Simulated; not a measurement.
## Electronic structure of ClH4NSi in real space

Input file:

```
crystal:
  periodic: [false, false, false]
  atoms:
    - { symbol: Si, position_ang: [0.103816, 0.063583, 0.079587] }
    - { symbol: H, position_ang: [0.409976, -0.045135, 1.493179] }
    - { symbol: H, position_ang: [1.546571, 0.105339, -0.055834] }
    - { symbol: "N", position_ang: [-0.720223, 1.403225, -0.584468] }
    - { symbol: H, position_ang: [-1.727476, 1.413027, -0.708322] }
    - { symbol: H, position_ang: [-0.28899, 2.313455, -0.694402] }
    - { symbol: Cl, position_ang: [-0.815974, -1.670695, -0.584241] }
basis:
  gaussian: { orbitals: def2-SVP }
hamiltonian:
  xc: b3lyp
  dispersion: d4
relax:
  f_tol: 0.03
  max_steps: 50
output:
  orbitals: {}
```

Launched as:

```sh
dft run input.yaml --threads 1 --pin off --max-ram 2048MiB --backend cpu --events-out ev --progress --plain --runs-dir out
```

The fields are those of the run's last geometry, not of the input's.

The calculation used RKS B3LYP-D4/def2-SVP.

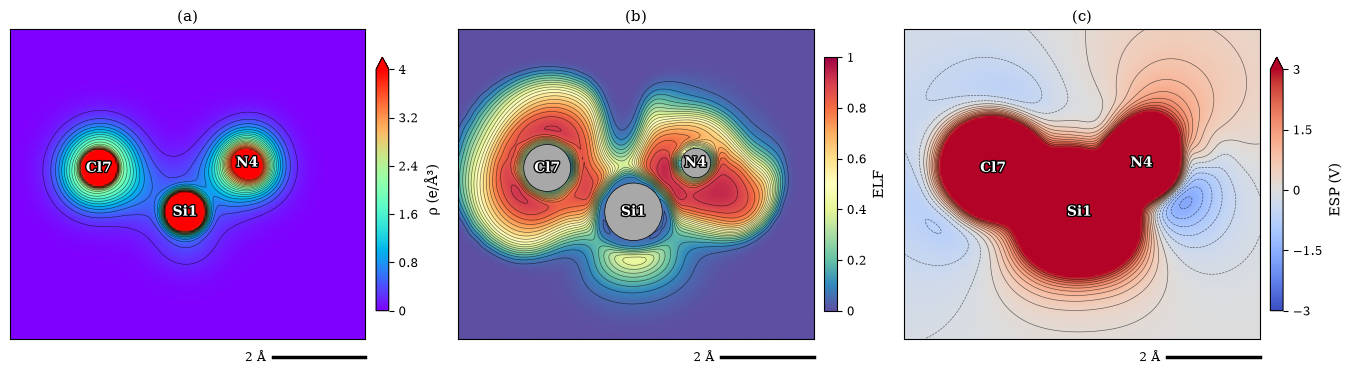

Figure 1. (a) electron density; (b) ELF; (c) electrostatic potential on the plane of atoms N4, Si1 and Cl7. Grey discs cover the atomic cores in the ELF map.

> Interpret the plot.

The plane passes through Si, N and Cl nuclei.
Si–N (1.72 Å): the density is about 1.1 e/Å³ at the midpoint; the ELF peaks at about 0.90 between the atoms (a shared but strongly polarised pair).
Si–Cl (2.10 Å): ρ is about 0.8 e/Å³ halfway; the ELF peaks at about 0.90 between the atoms (a polar covalent bond).
The ELF also peaks beside Cl7 and N4, away from the bonds: lone-pair regions.
In this plane, outside the dense part of the molecule, the potential is most negative (−1.6 V) near N4.

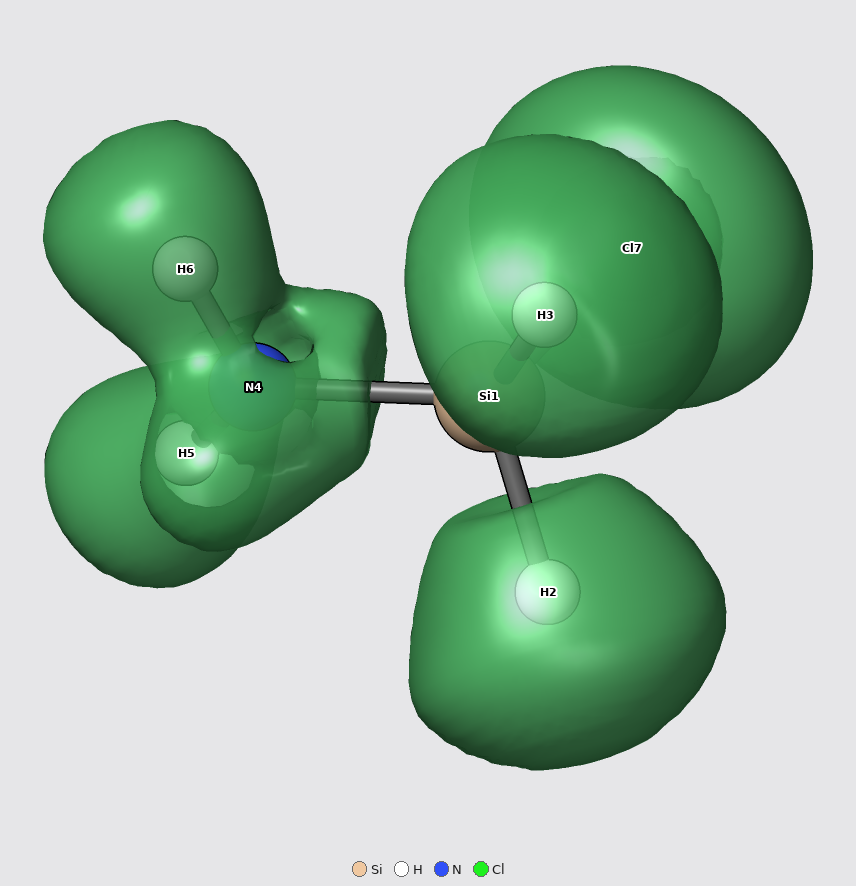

Figure 2. Isosurface of the ELF at 0.75 (green), seen from one side. Core shells and regions of very low density are left out.

> Describe the localisation domains.

The ELF exceeds this value in two regions around hydrogen nuclei, one region on Cl in which the atom's valence shell and bonds are merged and one joined region spread over several atoms (H, N), in which their bonds and any lone pairs are merged.

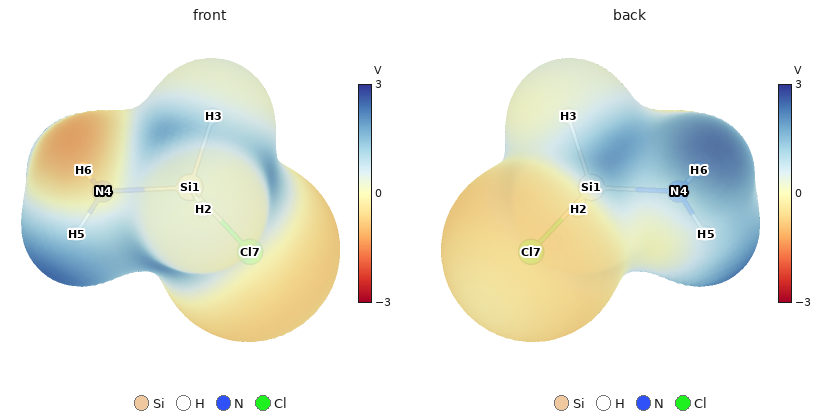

Figure 3. The electrostatic potential painted on the density surface at 0.004 e/bohr³, seen from the front and from behind; the colour scale runs from red (negative) to blue (positive).

> Where is the surface potential most negative and most positive?

The most negative region (about −1.2 V, or −28 kcal/mol for a unit charge) lies over N4, the most positive (about +2.4 V, or +55 kcal/mol for a unit charge) over H5 and H6. N4 is a likely acceptor of a hydrogen bond.

Run time: the B3LYP-D4/def2-SVP relaxation behind this (7 atoms in its input) needed 31 s (wall time) on one thread of Arm Neoverse V2, with a peak memory of 0.14 GiB. The host was shared, so the time is rough. The program was a development build.
